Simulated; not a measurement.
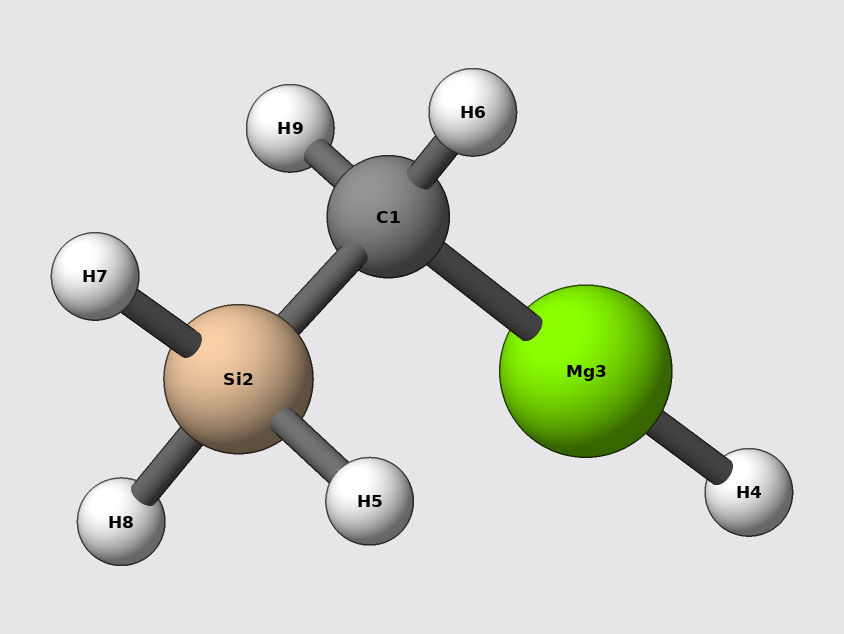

The questions are on Mulliken charges. Computed geometry: PBE0-D4/def2-TZVP optimisation. No frequency run is at hand to confirm it as a minimum. Level of theory: RKS PBE0-D4/def2-TZVP.

Give the Mulliken charges atom by atom.

```csv
atom,value (e)
C1,−0.69
Si2,0.13
Mg3,0.48
H4,−0.12
H5,−0.04
H6,0.16
H7,−0.04
H8,−0.04
H9,0.16
```

Mulliken values depend strongly on the basis set and can even reverse the polarity of a bond.

Timing: the PBE0-D4/def2-TZVP run behind this (9 atoms in its input) took 18 s of wall time on 2 threads of Arm Neoverse V1. The host was shared, so the time is rough. The program was a development build.
